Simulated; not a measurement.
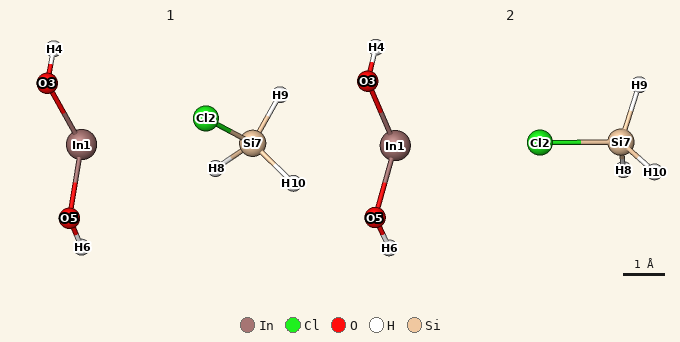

Two geometries of InSiH$_{5}$O$_{2}$Cl (multiplicity 2), drawn at one scale. One is the start of a relaxation, the other its converged end. A ball-and-stick model, seen from a free direction.

Theory: UKS PBE/def2-SVP. Set-up: collinear spin; force threshold 0.03 eV/Å; at most 50 steps.

**Which geometry has the lower energy?**

Structure 1 is the relaxed one. The run was meant to prepare an end point of a later path (reaction) calculation, from a guessed geometry; whether the relaxed structure still is that end point isn't judged here. The atom that moves furthest after the best rigid fit is H8 (1.79 Å). Largest moves by element: H 1.79 Å, Cl 1.41 Å, O 0.92 Å, Si 0.76 Å, In 0.74 Å. Some distances before and after: In1–Cl2 3.639 → 3.310 Å, Cl2–Si7 2.118 → 2.098 Å. After 22 geometry steps the energy has fallen by 6.40 kJ/mol. The largest force component goes from 0.38 to 0.021 eV/Å. The forces were under the threshold at step 8 (counted from 0), but the run went on from there.

Limits of the set-up: the start holds two separate molecules, 3.6 Å apart at their closest, whose relative position is a soft coordinate and is computed without a dispersion correction.

Run time: the PBE/def2-SVP relaxation behind this (10 atoms in its input) took 53 s (wall time) on 4 threads of Arm Neoverse V1, with a peak memory of 0.2 GiB. Launch command: `dft run input.yaml --threads 4 --pin off --max-ram 5120MiB --backend cpu --events-out ev --progress --plain --runs-dir out`. The host was shared, and the program was a development build.
